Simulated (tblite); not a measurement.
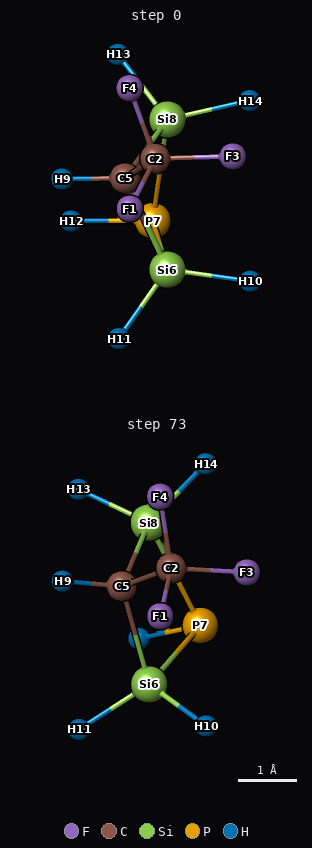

The structure of C₂H₆F₃PSi₂ before (top) and after (bottom) a relaxation, at one scale.

The picture is a ball-and-stick view, seen from a free direction.

Theory: tblite, GFN2-xTB geometry optimisation, gas phase. 

Summarise the run.

Answer. After 73 geometry steps the energy has fallen by 9.38 kcal/mol. The atom that moves furthest after the best rigid fit is H12 (1.32 Å). By element the largest moves are H 1.32 Å, P 0.86 Å, F 0.53 Å, Si 0.34 Å, C 0.29 Å. Among the contacts that change: Si6–P7 2.213 → 2.268 Å, C5–Si8 1.879 → 1.931 Å, C5–Si6 1.890 → 1.931 Å, P7–Si8 2.226 → 2.267 Å. Bond angles that change, for instance: P7–Si8–H13 110.5° → 117.2°, Si6–C5–Si8 91.3° → 97.7°, P7–Si6–H11 111.0° → 117.3°. Among other motions, torsion angles change about C5–Si6 by about 40°, C5–Si8 by about 40°, Si6–P7 by about 35°. Cost: 0.5 s on 1 thread of Arm Neoverse V2, with other jobs on the host.
